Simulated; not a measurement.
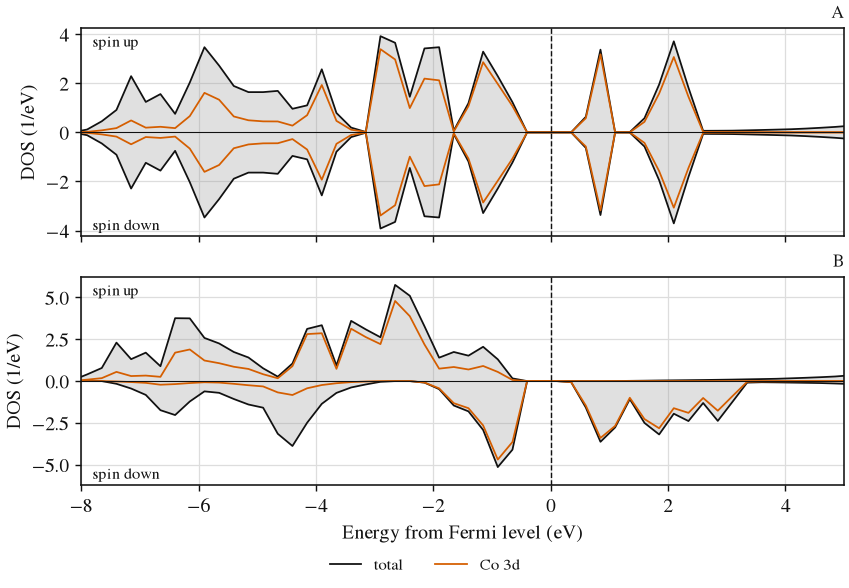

Spin-resolved densities of states of CoO, space group Fm-3m (No. 225), 4 atoms in the cell, a structure borrowed from another compound, in two magnetic states on the same cell (spin down negative; each from its own Fermi level). Method: DFT with r2SCAN, PAW plane waves, spin-polarised, 7×7×7 k mesh, 500 eV cutoff.

Question: Which panel is which state: antiferromagnetic and ferromagnetic?

Answer: A is antiferromagnetic (net moment 0.0 μB, local moments 5.5 μB in all, gap 1.01 eV); B is ferromagnetic (net moment 6.0 μB, local moments 6.0 μB in all, gap 0.93 eV). Unequal spin channels mark a net moment; equal ones mean that moments cancel or are absent.

Question: Which of these states is lowest in energy?

Answer: The antiferromagnetic one; the ferromagnetic state lies 41 meV an atom higher. Other orders weren't compared here.

The structure was built from a prototype or by substitution, so it need not be a known phase.

Of two timed runs behind this (inputs of 4 atoms), the shorter took 49 s of wall time and the longer 2.9 min, on one thread of Arm Neoverse V2. The hosts were shared, and the program was a development build.
